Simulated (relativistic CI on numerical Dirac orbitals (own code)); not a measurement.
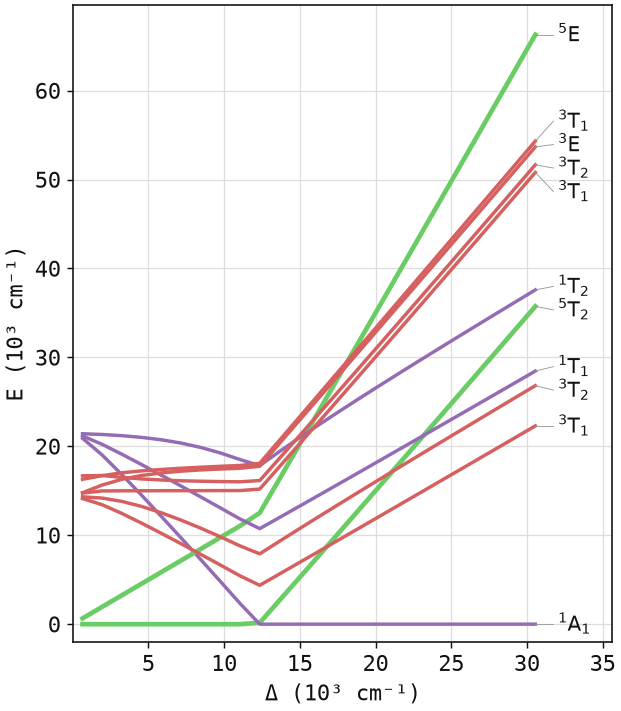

Term energies above the ground term against the cubic field splitting, with B = 650 cm⁻¹, C = 2,920 cm⁻¹. Parametric ligand-field model of a d shell (Racah B and C, crystal field, no spin-orbit coupling), computed by exact diagonalisation. Parity subscripts are left off.

Q: Which d count and geometry does this diagram belong to?

A: d⁶ in an octahedral field (d⁴ in a tetrahedral field gives the same diagram). The ground state changes: ⁵T₂ from Δ = 650 cm⁻¹, then ¹A₁ from Δ = 12,350 cm⁻¹. This is a change of spin, from S = 2.0 to S = 0.0, between Δ = 11,050 cm⁻¹ and Δ = 12,350 cm⁻¹. At Δ = 13,650 cm⁻¹ the lowest spin-allowed transitions from ¹A₁ go to ¹T₁ at 12,000 cm⁻¹ (834 nm), ¹T₂ at 19,400 cm⁻¹ (515 nm) and ¹E at 25,500 cm⁻¹ (393 nm).
